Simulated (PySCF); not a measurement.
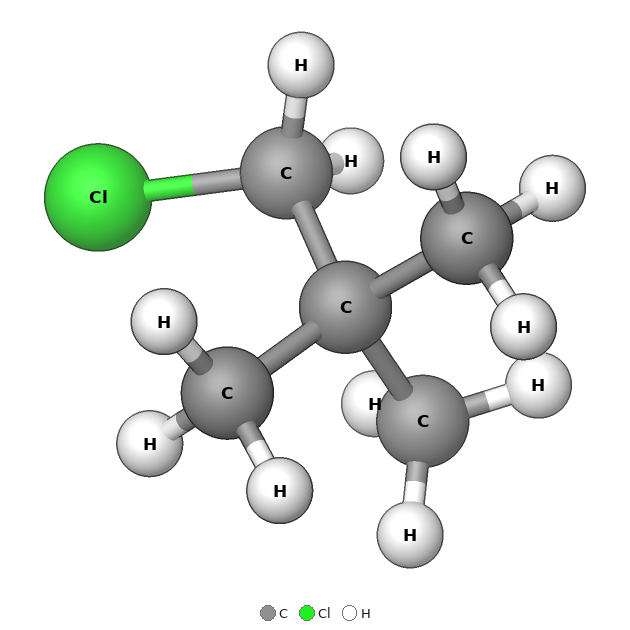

Geometry: a frame of a GFN2-xTB molecular-dynamics simulation, not a minimum. Method: PBE0/pcSseg-1, gas phase (PySCF 2.14.0).

**Give the dipole moment at this level.**

2.09 D.

**Give the HOMO energy (Kohn–Sham orbital) at this level.**

−8.18 eV.

**Estimate the HOMO–LUMO gap.**

9.05 eV.

The PBE0/pcSseg-1 NMR shielding run behind this (17 atoms in its input) took 50 s of wall time on one thread (processor not recorded).
